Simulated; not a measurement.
# linear Cu chain: one chain at several levels of theory

Aim: how far do the period, the moment and the conductance of the linear Cu chain depend on the functional, the datasets and spin-orbit coupling, and at what cost?

Method: DFT PBE, plane waves, PAW; relaxation of a chain's period, in the first sound run; inputs show where later runs differ.

**1. Starting point**

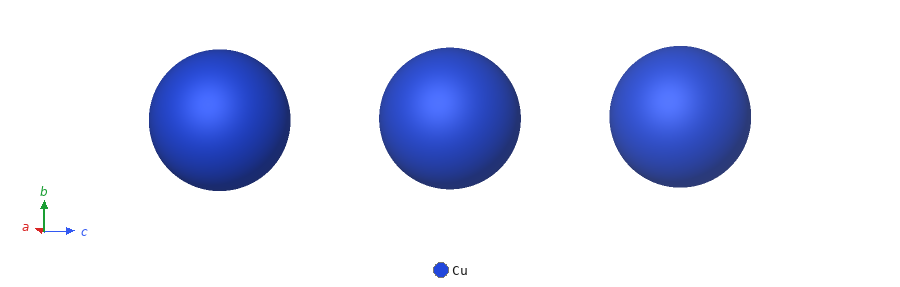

Start, viewed from the side, with the c axis across the page; copper blue. 1×1×2 cells are drawn. Some periodic images of atoms are drawn too.

The cell holds 1 atom: 1 Cu. Its edges and angles: a = 7.500 Å, b = 7.500 Å, c = 2.455 Å, α = 90.0°, β = 90.0°, γ = 90.0°. Vacuum lies along a and b. The structure's axis is c.

**2. Relaxation of atoms and period, level PBE, cutoff 420 eV**

Band widths follow the bond lengths, so the chain is relaxed first. The atoms and the third cell vector are free; the box across stays fixed as vacuum. Moments are seeded so that a magnetic state can form if it lies lower. A Fermi-Dirac smearing is set since the result may be a metal. The pressure printed is a third of the stress's trace over the whole box, vacuum included; only the stress along the axis is relaxed.

Contents of input.yaml:

```yaml
crystal:
  lattice:
    - [7.5, 0.0, 0.0]
    - [0.0, 7.5, 0.0]
    - [0.0, 0.0, 2.4552]
  atoms:
    - { symbol: Cu, position: [0.5, 0.5, 0.0], spin: 0.5 }
magnetization:
  spin_polarized: true
kpoints:
  mp_grid: { grid: [1, 1, 33] }
scf:
  occupations: { method: fermi_dirac, width: 0.05 }
hamiltonian:
  xc: pbe
relax:
  cell: { fix: [a, b, alpha, beta, gamma] }
  max_steps: 60
```

Started as:

```console
$ dft run input.yaml --threads 4 --pin off --max-ram 8192MiB --backend cpu --events-out ev --progress --plain --runs-dir out
```

Numbers of over 12 decimals in the logs are rounded to 6 here.

The log of the run:

```text
Engine: dft, aarch64-unknown-linux-gnu
Pseudopotentials: kind: paw
Pseudopotential: Cu, paw, valence charge 19, recommended cutoff 420 eV (normal), Cu.paw
Functional definition: PBE
  parameter kappa = 0.804
  parameter beta = 0.066725
  exchange = pbe_x(kappa = kappa, mu = beta*pi^2/3)
  correlation = pbe_c(beta = beta)
Crystal: 1 atoms, lattice volume = 138.105 Å³
Basis set: ecut = 420 eV, 2681 PW (Γ), exchange–correlation on 108×108×36 points (8 copies of the dense FFT grid, shifted against one another)
Bands: 14, of which v1, the nominal top of the filled ones, is band 10 counted from 1 (9 counted from 0)
Symmetry: 16 space group operations
Space group: P4/mmm (ITA 123), of the structure as read, at distance tolerance 5.2e-5 Å
Magnetic group: BNS 123.339 (UNI 999), of the structure as read, at distance tolerance 5.2e-5 Å
k-points: 17 of 33
Non-local potential: Cu, projectors of the file, l = 0: 3, l = 1: 2, l = 2: 3, l = 3: 1
PAW form: soft (Blöchl's): semilocal exchange-correlation on the pseudo side does not see the compensation charge
PAW one-centre angular grid: Cu, 590 points (default); XC on 64 Gauss nodes
Initial density: superposition of atomic densities (neutral atoms: chi_scale 0, normalization atom)
Starting moments: Σ|m| = 0.5 μB on 1 of 1 site
Initial wavefunctions: pseudopotential atomic-orbital guess
Functional: x = pbe(κ = 0.804, μ = 0.219515), c = pbe(β = 0.066725)
SCF iter   1: F=—  HF=-6623.284115 eV  |F-HF|=—  |Δ(HF+E_count)|=         —  Δρ=2.79e-2 (↑2.79e-2 ↓1.60e-2)  dr2=1.61e0  dr2_m=6.60e-2  M=0.288 μB ∫|m|=0.318 μB  β_m=0.30  ethr=3.10e-3  ⟨swp⟩=4.9  Hψ=2681  notcnv=0
preconditioner: auto → LDOS  [metal: Δε(μ)=0.035 eV  Ē_g=5.964 eV  σ=0.050 eV  W_gap=0.17  n_scr=20 (ndim 8)  ℏωp=10.5 eV  f_vac=0.741  D(μ)=2.49/eV (n_scr^D=12)]
spin=Collinear: LDOS preconditioning applied to the charge; magnetization (m = ρ↑ − ρ↓) channel mixes plain (no charge-response kernel on spin).
SCF iter   2: F=—  HF=-6623.107947 eV  |F-HF|=—  |Δ(HF+E_count)|=   1.76e-1  Δρ=1.58e-2 (↑1.58e-2 ↓7.00e-3)  dr2=1.21e-1  dr2_m=1.52e-1  M=0.153 μB ∫|m|=0.179 μB  β_m=0.30  ethr=3.10e-3  ⟨swp⟩=2.2  Hψ=1064  notcnv=0  defer=6
SCF iter   3: F=—  HF=-6623.110921 eV  |F-HF|=—  |Δ(HF+E_count)|=   2.97e-3  Δρ=1.20e-2 (↑1.20e-2 ↓5.46e-3)  dr2=6.50e-2  dr2_m=9.14e-2  M=0.143 μB ∫|m|=0.160 μB  β_m=0.30  ethr=6.35e-4  ⟨swp⟩=1.0  Hψ=470  notcnv=0  defer=6
SCF iter   4: F=—  HF=-6623.115984 eV  |F-HF|=—  |Δ(HF+E_count)|=   5.06e-3  Δρ=8.48e-3 (↑7.76e-3 ↓8.48e-3)  dr2=2.35e-3  dr2_m=8.29e-2  M=0.103 μB ∫|m|=0.112 μB  β_m=0.30  ethr=3.42e-4  ⟨swp⟩=2.0  Hψ=612  notcnv=0  defer=6
SCF iter   5: F=—  HF=-6623.129219 eV  |F-HF|=—  |Δ(HF+E_count)|=   1.32e-2  Δρ=6.92e-3 (↑6.05e-3 ↓6.92e-3)  dr2=7.07e-4  dr2_m=5.32e-2  M=0.085 μB ∫|m|=0.095 μB  β_m=0.30  ethr=1.24e-5  ⟨swp⟩=2.0  Hψ=804  notcnv=0  defer=6
SCF iter   6: F=—  HF=-6623.132489 eV  |F-HF|=—  |Δ(HF+E_count)|=   3.27e-3  Δρ=5.75e-3 (↑4.52e-3 ↓5.75e-3)  dr2=1.50e-3  dr2_m=3.33e-2  M=0.073 μB ∫|m|=0.082 μB  β_m=0.30  ethr=3.72e-6  ⟨swp⟩=2.4  Hψ=751  notcnv=0  defer=6
SCF iter   7: F=—  HF=-6623.134504 eV  |F-HF|=—  |Δ(HF+E_count)|=   2.01e-3  Δρ=4.21e-3 (↑4.21e-3 ↓2.30e-3)  dr2=3.55e-3  dr2_m=1.33e-2  M=0.084 μB ∫|m|=0.090 μB  β_m=0.30  ethr=3.72e-6  ⟨swp⟩=2.5  Hψ=872  notcnv=0  defer=6
SCF iter   8: F=—  HF=-6623.135038 eV  |F-HF|=—  |Δ(HF+E_count)|=   5.34e-4  Δρ=3.50e-3 (↑2.84e-3 ↓3.50e-3)  dr2=4.23e-4  dr2_m=1.27e-2  M=0.063 μB ∫|m|=0.071 μB  β_m=0.30  ethr=3.72e-6  ⟨swp⟩=2.0  Hψ=770  notcnv=0  defer=6
SCF iter   9: F=—  HF=-6623.135699 eV  |F-HF|=—  |Δ(HF+E_count)|=   6.61e-4  Δρ=2.70e-3 (↑2.25e-3 ↓2.70e-3)  dr2=1.95e-4  dr2_m=7.78e-3  M=0.058 μB ∫|m|=0.065 μB  β_m=0.30  ethr=2.23e-6  ⟨swp⟩=1.5  Hψ=593  notcnv=0  defer=6
Mixer restart at iter 9: flushing history
spin-set hold released at iteration 9 (site moments contracting): the magnetisation degrees of freedom join the quasi-Newton model from the next iteration; the mixer history was flushed
SCF iter  10: F=—  HF=-6623.136122 eV  |F-HF|=—  |Δ(HF+E_count)|=   4.23e-4  Δρ=2.16e-3 (↑1.82e-3 ↓2.16e-3)  dr2=1.30e-4  dr2_m=5.00e-3  M=0.053 μB ∫|m|=0.060 μB  β_m=0.53  ethr=1.03e-6  ⟨swp⟩=1.9  Hψ=649  notcnv=0  defer=6
SCF iter  11: F=—  HF=-6623.136974 eV  |F-HF|=—  |Δ(HF+E_count)|=   8.52e-4  Δρ=9.40e-4 (↑4.63e-4 ↓9.40e-4)  dr2=2.26e-4  dr2_m=6.21e-4  M=0.030 μB ∫|m|=0.034 μB  β_m=0.58  ethr=6.82e-7  ⟨swp⟩=2.1  Hψ=873  notcnv=0  defer=6
SCF iter  12: F=—  HF=-6623.137062 eV  |F-HF|=—  |Δ(HF+E_count)|=   8.74e-5  Δρ=3.59e-4 (↑3.59e-4 ↓2.49e-4)  dr2=1.13e-5  dr2_m=1.15e-4  M=0.021 μB ∫|m|=0.023 μB  β_m=0.76  ethr=6.82e-7  ⟨swp⟩=1.6  Hψ=593  notcnv=0  defer=6
SCF iter  13: F=—  HF=-6623.137137 eV  |F-HF|=—  |Δ(HF+E_count)|=   7.49e-5  Δρ=1.85e-4 (↑1.85e-4 ↓1.47e-4)  dr2=1.26e-6  dr2_m=3.48e-5  M=0.013 μB ∫|m|=0.014 μB  β_m=0.88  ethr=5.94e-8  ⟨swp⟩=2.0  Hψ=878  notcnv=0  defer=6
SCF iter  14: F=—  HF=-6623.137161 eV  |F-HF|=—  |Δ(HF+E_count)|=   2.39e-5  Δρ=1.69e-4 (↑1.69e-4 ↓8.82e-5)  dr2=5.78e-5  dr2_m=2.18e-6  M=0.004 μB ∫|m|=0.004 μB  β_m=0.88  ethr=6.65e-9  ⟨swp⟩=2.6  Hψ=990  notcnv=0  defer=6
SCF iter  15: F=—  HF=-6623.137155 eV  |F-HF|=—  |Δ(HF+E_count)|=   5.93e-6  Δρ=4.66e-5 (↑4.66e-5 ↓1.70e-5)  dr2=9.21e-7  dr2_m=1.27e-6  M=0.002 μB ∫|m|=0.002 μB  β_m=0.94  ethr=6.65e-9  ⟨swp⟩=2.0  Hψ=821  notcnv=0  defer=6
SCF iter  16: F=—  HF=-6623.137155 eV  |F-HF|=—  |Δ(HF+E_count)|=   6.28e-7  Δρ=1.03e-5 (↑1.03e-5 ↓3.99e-6)  dr2=4.06e-8  dr2_m=6.36e-8  M=0.000 μB ∫|m|=0.001 μB  β_m=0.92  ethr=5.26e-10  ⟨swp⟩=2.8  Hψ=1640  notcnv=0
SCF iter  17: F=—  HF=-6623.137155 eV  |F-HF|=—  |Δ(HF+E_count)|=   3.35e-8  Δρ=1.72e-6 (↑1.72e-6 ↓7.24e-7)  dr2=5.08e-9  dr2_m=3.95e-10  M=0.000 μB ∫|m|=0.000 μB  β_m=0.96  ethr=2.14e-10  ⟨swp⟩=3.1  Hψ=1274  notcnv=0
SCF iter  18: F=—  HF=-6623.137155 eV  |F-HF|=—  |Δ(HF+E_count)|=  3.87e-10  Δρ=3.68e-7 (↑8.40e-8 ↓3.68e-7)  dr2=1.61e-10  dr2_m=3.03e-11  M=-0.000 μB ∫|m|=0.000 μB  β_m=0.98  ethr=2.68e-11  ⟨swp⟩=2.5  Hψ=1000  notcnv=0
SCF iter  19: F=-6623.137155 eV  HF=-6623.137155 eV  |F-HF|=5.46e-12  |Δ(HF+E_count)|=  1.64e-11  Δρ=1.75e-8 (↑1.54e-8 ↓1.75e-8)  dr2=7.06e-13  dr2_m=8.46e-14  M=0.000 μB ∫|m|=0.000 μB  ethr=1.00e-12  ⟨swp⟩=2.0  Hψ=916  notcnv=0
[...]
SCF iter  11: F=-6623.189093 eV  HF=-6623.189093 eV  |F-HF|=5.46e-12  |Δ(HF+E_count)|=   5.13e-8  Δρ=1.82e-6 (↑1.82e-6 ↓1.63e-6)  dr2=3.17e-10  dr2_m=3.48e-9  M=0.000 μB ∫|m|=0.000 μB  β_m=0.85  ethr=1.75e-11  ⟨swp⟩=2.1  Hψ=1753  notcnv=0
iter 12 did not close the SCF: its close was put off for a magnetic moment that had not settled (scf_convergence_deferred on its scf_iter line)
SCF iter  12: F=-6623.189093 eV  HF=-6623.189093 eV  |F-HF|=9.09e-13  |Δ(HF+E_count)|=   6.10e-9  Δρ=2.72e-7 (↑2.72e-7 ↓2.20e-7)  dr2=1.03e-11  dr2_m=6.98e-11  M=0.000 μB ∫|m|=0.000 μB  β_m=0.93  ethr=1.67e-12  ⟨swp⟩=1.5  Hψ=1626  notcnv=0
SCF iter  13: F=-6623.189093 eV  HF=-6623.189093 eV  |F-HF|=3.64e-12  |Δ(HF+E_count)|=  1.27e-10  Δρ=2.43e-8 (↑2.43e-8 ↓1.96e-8)  dr2=1.85e-13  dr2_m=5.15e-13  M=0.000 μB ∫|m|=0.000 μB  ethr=1.00e-12  ⟨swp⟩=1.6  Hψ=1436  notcnv=0
the starting moments were not kept: the SCF closed with an absolute magnetisation of 5.6e-6 μB, where they sum to 0.5 μB in size (1 site). That is at most 0.1 of that sum. Measured as dr2_m measures the in/out step, that magnetisation stands 8.5e-11 eV from none, at or under the dr2_threshold of 1.0e-7 eV: it is no larger than a step whose dr2_m would equal this threshold.
SCF 3 converged in 13 iterations: F = -6623.189093 eV  dr2 = 1.85e-13
relax step   3: F+E_penalty+E_count = -6623.18909343 eV  Δ(F+E_penalty+E_count) = -2.382e-2 eV  max|allowed force component| = 0.000e0 eV/Å  Δτ_max = 0.0000 Å  P = +0.039 GPa  Ω = 128.430 Å³  energy of the carried Pulay correction = +8.655e-4 eV  fix = [a, b, alpha, beta, gamma]  reactions: a -0.105, b -0.105 GPa  (13 SCF iters, dr2 threshold 1.00e-7 eV, accepted)
[...]
relax step   4: F+E_penalty+E_count = -6623.19009285 eV  Δ(F+E_penalty+E_count) = -9.994e-4 eV  max|allowed force component| = 0.000e0 eV/Å  Δτ_max = 0.0000 Å  P = -0.069 GPa  Ω = 129.518 Å³  energy of the carried Pulay correction = +7.664e-4 eV  fix = [a, b, alpha, beta, gamma]  reactions: a -0.105, b -0.105 GPa  (11 SCF iters, dr2 threshold 1.00e-7 eV, accepted)
Basis set: ecut = 420 eV, 2527 PW (Γ), exchange–correlation on 108×108×32 points (8 copies of the dense FFT grid, shifted against one another)
Initial wavefunctions: pseudopotential atomic-orbital guess (no wavefunctions were taken with the density)
iter 1 solved again at ethr=1.88e-7 eV; its pass at ethr=3.10e-3 eV (dr2=3.57e-5 eV) is discarded
SCF iter   1: F=—  HF=-6623.189225 eV  |F-HF|=—  |Δ(HF+E_count)|=         —  Δρ=4.41e-5 (↑4.41e-5 ↓4.41e-5)  dr2=1.60e-6  dr2_m=1.23e-12  M=0.000 μB ∫|m|=0.000 μB  β_m=0.30  ethr=1.88e-7  ⟨swp⟩=3.1  Hψ=4012  notcnv=0
preconditioner: auto → Resta (q_TF=auto, 1.981 Å⁻¹)  ε∞=3.4  [insulator: Δε(μ)=0.126 eV  Ē_g=6.977 eV  σ=0.050 eV  W_gap=0.55  n_scr=20 (ndim 8)  ℏωp=10.8 eV  f_vac=0.754  D(μ)=1.69/eV (n_scr^D=8)  ε∞_Penn≈3.4  vacuum switching on, ρ_ref=3.5e-3 e/Å³]
spin=Collinear: Resta preconditioning applied to the charge; magnetization (m = ρ↑ − ρ↓) channel mixes plain (no charge-response kernel on spin).
SCF iter   2: F=—  HF=-6623.189230 eV  |F-HF|=—  |Δ(HF+E_count)|=   4.34e-6  Δρ=5.99e-5 (↑5.99e-5 ↓5.99e-5)  dr2=9.88e-6  dr2_m=1.09e-12  M=0.000 μB ∫|m|=0.000 μB  β_m=0.30  ethr=8.41e-9  ⟨swp⟩=2.0  Hψ=758  notcnv=0
SCF iter   3: F=—  HF=-6623.189230 eV  |F-HF|=—  |Δ(HF+E_count)|=   6.47e-7  Δρ=2.41e-5 (↑2.41e-5 ↓2.41e-5)  dr2=3.98e-7  dr2_m=1.18e-12  M=0.000 μB ∫|m|=0.000 μB  β_m=0.21  ethr=8.41e-9  ⟨swp⟩=2.0  Hψ=666  notcnv=0
SCF iter   4: F=—  HF=-6623.189231 eV  |F-HF|=—  |Δ(HF+E_count)|=   5.91e-7  Δρ=1.16e-5 (↑1.16e-5 ↓1.16e-5)  dr2=9.41e-8  dr2_m=1.05e-12  M=0.000 μB ∫|m|=0.000 μB  β_m=0.68  ethr=2.10e-9  ⟨swp⟩=2.6  Hψ=764  notcnv=0
SCF iter   5: F=—  HF=-6623.189231 eV  |F-HF|=—  |Δ(HF+E_count)|=   2.32e-7  Δρ=3.54e-6 (↑3.49e-6 ↓3.54e-6)  dr2=3.52e-8  dr2_m=1.02e-12  M=0.000 μB ∫|m|=0.000 μB  β_m=0.84  ethr=4.95e-10  ⟨swp⟩=2.2  Hψ=776  notcnv=0
SCF iter   6: F=—  HF=-6623.189231 eV  |F-HF|=—  |Δ(HF+E_count)|=   4.66e-9  Δρ=3.69e-7 (↑3.69e-7 ↓3.25e-7)  dr2=3.01e-10  dr2_m=8.10e-13  M=0.000 μB ∫|m|=0.000 μB  β_m=0.86  ethr=1.85e-10  ⟨swp⟩=2.5  Hψ=672  notcnv=0
SCF iter   7: F=—  HF=-6623.189231 eV  |F-HF|=—  |Δ(HF+E_count)|=   6.44e-8  Δρ=1.11e-7 (↑1.11e-7 ↓6.63e-8)  dr2=2.12e-11  dr2_m=6.98e-13  M=0.000 μB ∫|m|=0.000 μB  β_m=0.93  ethr=1.59e-12  ⟨swp⟩=2.0  Hψ=578  notcnv=0
SCF iter   8: F=-6623.189231 eV  HF=-6623.189231 eV  |F-HF|=3.64e-12  |Δ(HF+E_count)|=  9.09e-13  Δρ=3.19e-8 (↑1.23e-8 ↓3.19e-8)  dr2=4.05e-13  dr2_m=5.69e-13  M=0.000 μB ∫|m|=0.000 μB  ethr=1.00e-12  ⟨swp⟩=4.2  Hψ=1562  notcnv=0
the starting moments were not kept: the SCF closed with an absolute magnetisation of 4.5e-6 μB, where they sum to 0.5 μB in size (1 site). That is at most 0.1 of that sum.
SCF 5 converged in 8 iterations: F = -6623.189231 eV  dr2 = 4.05e-13
relax step   5: F+E_penalty+E_count = -6623.18923095 eV  Δ(F+E_penalty+E_count) = +8.619e-4 eV  max|allowed force component| = 0.000e0 eV/Å  Δτ_max = 0.0000 Å  P = -0.068 GPa  Ω = 129.518 Å³  fix = [a, b, alpha, beta, gamma]  reactions: a -0.103, b -0.103 GPa  stress off target by 1.80e-3 GPa on what of the cell is left free  SCF on the basis re-selected at this cell (its energy is not comparable with the rows above)  (8 SCF iters)
basis re-selected at this cell: Δ(F+E_penalty+E_count) = +8.619e-4 eV, ΔP = +0.001 GPa vs the last step (what re-selecting the basis moved, of the pressure what is left beyond the Pulay correction that the steps carried, after the strain that the cell walked since its last selection, with what the two solves' SCF thresholds leave and, on support functions, any second-order correction that the steps lacked; it is no measure of the basis error at this ecutwfc). The dense FFT grid was sized anew with the basis: this SCF ran on 54×54×16 points, the steps before it on 54×54×18, so part of this shift can come from that change (see relax.cell in the input reference). [rest of the remark cut]
SCF converged after 8 iterations
Magnetization: 0.0000 μB (9.5000 up, 9.5000 down)
Absolute magnetization: 0.0000 μB (∫|ρ↑−ρ↓|, with the PAW one-centre terms)
Spin contamination: 0.0000 ħ² per cell (⟨S²⟩ above its minimum at these occupations)
Per-site moments (μB) at R_I (Å): [(4.34044744336076e-6, 0.949796)]
Free energy (F): -6623.189231 eV
Harris-Foulkes:  -6623.189231 eV  (|F-HF|=3.64e-12)
Internal energy: -6623.174090 eV  (E = F + TS)
E sigma→0 (E₀):  -6623.181661 eV
Entropy (-TS):   -0.015141 eV (-15.141 meV/atom)
Fermi energy:    -3.260736 eV
--- Per-component energies (eV) ---
  E_band       = -701.859520
  E_kinetic    = 300.085051
  E_local      = -9200.138428  (includes V_loc(G=0)·N_el)
  E_nonlocal   = 401.133049
  E_hartree    = 4189.371772
  E_xc         = -85.896942
  E_vxc        = -110.450813  (∫ρ·V_xc dr)
  E_paw        = -1673.318171  (= ΣΔE_a)
  E_vpaw       = -471.232125  (= ΣTr[D̂ρ^β])
  E_aug_tail   = 0.000271  (compensation charges beyond the density's cutoff)
  E_ewald      = -554.410693
  E_smearing   = -0.015141  (= −TS)
  E_closure    = -0.000000  (closes the sum)
  Σ components = -6623.189231   (vs F -6623.189231, Δ=0.00e0)
--- Forces (eV/Å), atoms counted from 1 ---
  atom   1  Cu     0.00000000     0.00000000     0.00000000
  max |Σ_I F_I| component: 2.27e-28 eV/Å
--- Stress (GPa, compression-positive) ---
       -0.103188       0.000000       0.000000
        0.000000      -0.103188       0.000000
        0.000000       0.000000       0.001800
  P = ⅓ Tr σ = -0.0682 GPa (-0.682 kbar)
--- Relaxed structure (4 steps of the walk, 4 accepted, 1 SCFs on fresh bases) ---
  F+E_penalty+E_count = -6623.18923095 eV   max|allowed force component| = 0.000e0 eV/Å   (the final SCF, on the basis selected at the relaxed cell)
  cell:  # Å, volume = 129.5176 Å³
    - [7.5, 0.0, 0.0]
    - [0.0, 7.5, 0.0]
    - [0.0, 0.0, 2.302535]
  atoms:
    - { symbol: Cu, position: [0.5, 0.5, 0.0] }
```

It took 10 s on 4 threads of Arm Neoverse V1, shared host; peak memory 0.4 GiB; 36 s of CPU time.

Relaxation path:

```
step  energy less that of the first step (eV)  largest force component (eV/Å)  pressure (GPa)  volume (Å³)
   1                                   0.0000                          0.0000           -0.65       138.10
   2                                  -0.0281                          0.0000           -0.50       135.16
   3                                  -0.0519                          0.0000            0.04       128.43
   4                                  -0.0529                          0.0000           -0.07       129.52
  5*                                  -0.0521                          0.0000           -0.07       129.52
```

Relaxation steps marked * repeat the geometry before them on a plane-wave basis chosen anew for their cell, so energy and pressure can jump there.

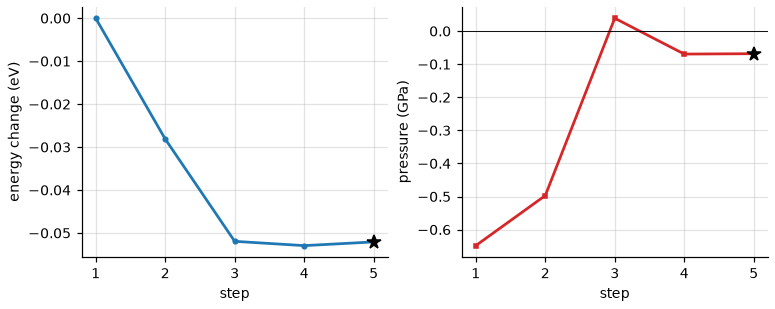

Energy and pressure along the relaxation. Stars mark steps on a basis chosen anew.

```
cell as run  before  after  change
      c (Å)   2.455  2.303  -6.2 %
```

The relaxed structure:

```
Cu
1.0
     7.50000    0.00000    0.00000
     0.00000    7.50000    0.00000
     0.00000    0.00000    2.30253
Cu
1
Direct
  0.50000 0.50000 0.00000
```

Numbers from this step:

* energy at zero smearing: -6623.1817 eV
* cell length along the wire: 2.303 Å

The cell's length comes to 2.303 Å with no moment.

[end of part 1 of 4]

[Logs are printed without paths, hosts, clocks, repeated set-up lines and the standing remarks that a program may print on its own settings, such as how far it seeks lower states.]

[Hosts, paths, dates, database ids (printed as entryN), source tags and the programs' standing remarks are cut or masked in the printed files.]
